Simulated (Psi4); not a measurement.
**C3H8S (2-propanethiol) at TPSS/cc-pVDZ**

Aim: the energy change on altering one bond length of C3H8S (2-propanethiol) at TPSS/cc-pVDZ, from 2 runs. 

Program for the calculation: Psi4 1.11.

1 further run of the same task is left out (set aside as unsound or not needed).

## 1. The structure to begin with

The species is C3H8S (12 atoms), meant as a singlet with charge 0. SMILES: `CC(C)S`. The shape is that of a PBE0-D4/def2-TZVP optimisation. This is one conformer, not always the lowest.

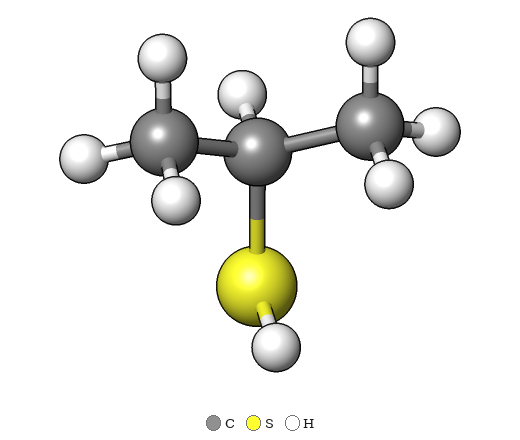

Viewed from a chosen angle; carbon grey, sulfur yellow, hydrogen white.

## 2. The energy at TPSS/cc-pVDZ

c3h8s.py reads:

```python
import psi4

psi4.set_memory(1600000000)
psi4.set_num_threads(1)
psi4.core.set_output_file('c3h8s.out', False)

m = psi4.geometry("""
0 1
C     -0.718200     0.903300    -0.645500
C      0.229200    -0.261600    -0.424100
C      0.999400    -0.139100     0.877800
S     -0.623700    -1.866000    -0.560300
H     -1.246200     0.810700    -1.595000
H     -1.464100     0.948900     0.153100
H     -0.167900     1.849300    -0.642300
H      0.939900    -0.306500    -1.256300
H      1.569200     0.795200     0.898300
H      0.314200    -0.130300     1.730200
H      1.691000    -0.971700     1.009800
H     -1.445700    -1.687500     0.488200
symmetry c1
""")

psi4.set_options({
    'basis': 'cc-pVDZ',
    'reference': 'rks',
    'puream': True,
    'e_convergence': 1e-09,
    'd_convergence': 1e-08,
    'scf_type': 'pk',
    'dft_radial_points': 99,
    'dft_spherical_points': 590,
})

result = psi4.energy("tpss")
print(f'total energy {result:.8f} hartree = {result * 27.211386:.5f} eV')
```

On the command line:

```
$ python c3h8s.py
```

c3h8s.out:

```text
[...]
  Running in c1 symmetry.
[...]
  Nuclear repulsion =  170.634559775542073
[...]
  Multiplicity = 1
[...]
  Nalpha       = 21
  Nbeta        = 21
[...]
    Number of basis functions: 100
[...]
   @RKS iter   1:  -516.90764929582213    4.53892e-03   9.17878e-03 DIIS/ADIIS
[...]
   @RKS iter  12:  -517.37737865649285   -1.25056e-12   2.42533e-09 DIIS
[...]
    Orbital Energies [Eh]
    ---------------------
    Doubly Occupied:
       1A    -88.358781     2A    -10.034206     3A     -9.998508
       4A     -9.998496     5A     -7.726628     6A     -5.708820
       7A     -5.704551     8A     -5.696389     9A     -0.763080
      10A     -0.650478    11A     -0.641490    12A     -0.532362
      13A     -0.422731    14A     -0.406173    15A     -0.378315
      16A     -0.353009    17A     -0.351631    18A     -0.315151
      19A     -0.306773    20A     -0.279897    21A     -0.199452
[...]
  @RKS Final Energy:  -517.37737865649285
   => Energetics <=
    Nuclear Repulsion Energy =            170.6345597755420727
    One-Electron Energy =               -1047.5925571334123561
    Two-Electron Energy =                 404.6270536496665500
    DFT Exchange-Correlation Energy =     -45.0464349482891748
    Empirical Dispersion Energy =           0.0000000000000000
    VV10 Nonlocal Energy =                  0.0000000000000000
    Total Energy =                       -517.3773786564928514
[...]
 Multipole Moments:
 ------------------------------------------------------------------------------------
     Multipole            Electronic (a.u.)      Nuclear  (a.u.)        Total (a.u.)
 ------------------------------------------------------------------------------------
 L = 1.  Multiply by 2.5417464519 to convert [e a0] to [Debye]
 Dipole X            :         -1.3993909            1.5106095            0.1112186
 Dipole Y            :         -5.7814039            6.3549007            0.5734968
 Dipole Z            :         -2.3777435            2.6446530            0.2669096
 Magnitude           :                                                    0.6422685
[...]
```

On the terminal:

```text
total energy -517.37737866 hartree = -14078.55556 eV
```

It took 81 s on 1 thread of Intel Xeon Platinum 8488C (Sapphire Rapids), shared host; peak memory 0.89 GiB.

## 3. The distorted shape

c3h8s.xyz reads:

```xyz
12
C3H8S
C     -1.073524     0.925748    -0.229430
C     -0.126124    -0.239152    -0.008030
C      0.644076    -0.116652     1.293870
S     -0.979024    -1.843552    -0.144230
H     -1.601524     0.833148    -1.178930
H     -1.819424     0.971348     0.569170
H     -0.523224     1.871748    -0.226230
H      0.939900    -0.306500    -1.256300
H      1.213876     0.817648     1.314370
H     -0.041124    -0.107852     2.146270
H      1.335676    -0.949252     1.425870
H     -1.801024    -1.665052     0.904270
```

run.py reads:

```python
import numpy as np
from ase.calculators.psi4 import Psi4
from ase.io import read

atoms = read('c3h8s.xyz')
calc = Psi4(atoms=atoms, method='tpss', basis='cc-pVDZ', memory='1600MB', num_threads=1, charge=0, multiplicity=1, label='psi4-calc')
calc.psi4.set_options({'puream': True, 'e_convergence': 1e-09, 'd_convergence': 1e-08, 'scf_type': 'pk', 'dft_radial_points': 99, 'dft_spherical_points': 590})
atoms.calc = calc

print(f'energy: {atoms.get_potential_energy():.6f} eV')
```

On the command line:

```
$ python run.py
```

psi4-calc.dat:

```text
[...]
  Running in c1 symmetry.
[...]
  Nuclear repulsion =  168.486986632925920
[...]
  Multiplicity = 1
[...]
  Nalpha       = 21
  Nbeta        = 21
[...]
    Number of basis functions: 100
[...]
   @RKS iter   1:  -516.79686462113284   -3.45720e-02   9.44845e-03 DIIS/ADIIS
[...]
   @RKS iter  12:  -517.31164027626789   -1.06866e-11   3.26378e-09 DIIS
[...]
    Orbital Energies [Eh]
    ---------------------
    Doubly Occupied:
       1A    -88.364478     2A    -10.072309     3A    -10.005445
       4A    -10.005433     5A     -7.731938     6A     -5.714304
       7A     -5.709927     8A     -5.701530     9A     -0.761178
      10A     -0.655409    11A     -0.647129    12A     -0.507282
      13A     -0.417792    14A     -0.407679    15A     -0.383582
      16A     -0.358399    17A     -0.355031    18A     -0.320987
      19A     -0.285113    20A     -0.267771    21A     -0.202931
[...]
  @RKS Final Energy:  -517.31164027626789
   => Energetics <=
    Nuclear Repulsion Energy =            168.4869866329259196
    One-Electron Energy =               -1043.1616991429762038
    Two-Electron Energy =                 402.2724930383670312
    DFT Exchange-Correlation Energy =     -44.9094208045846415
    Empirical Dispersion Energy =           0.0000000000000000
    VV10 Nonlocal Energy =                  0.0000000000000000
    Total Energy =                       -517.3116402762678945
[...]
 Multipole Moments:
 ------------------------------------------------------------------------------------
     Multipole            Electronic (a.u.)      Nuclear  (a.u.)        Total (a.u.)
 ------------------------------------------------------------------------------------
 L = 1.  Multiply by 2.5417464519 to convert [e a0] to [Debye]
 Dipole X            :         -1.8767333            1.8082686           -0.0684647
 Dipole Y            :         -5.7444927            6.3360958            0.5916031
 Dipole Z            :         -1.8141711            2.2961063            0.4819352
 Magnitude           :                                                    0.7661221
[...]
```

On the terminal:

```text
energy: -14076.766738 eV
```

Wall time 79 s (1 thread of Intel Xeon Platinum 8488C (Sapphire Rapids), shared host); peak memory 0.94 GiB.

## 4. What came out

Level: TPSS/cc-pVDZ.

| quantity | value |
| --- | --- |
| first shape: total energy | -517.37738 Eh |
| first shape: dipole moment | 1.63 D |
| first shape: HOMO energy | -5.43 eV |
| first shape: LUMO energy | 0.25 eV |
| first shape: HOMO–LUMO gap | 5.68 eV |
| distorted shape: total energy | -517.31164 Eh |
| distorted shape: dipole moment | 1.95 D |
| distorted shape: HOMO energy | -5.52 eV |
| distorted shape: LUMO energy | -1.14 eV |
| distorted shape: HOMO–LUMO gap | 4.38 eV |
| energy change with the C2–H8 bond stretched from 1.095 to 1.643 Å | 1.789 eV |

With the C2–H8 bond stretched from 1.095 to 1.643 Å the energy rises by 1.79 eV (41 kcal/mol). The first shape isn't relaxed at this level, so the change isn't measured from a minimum.
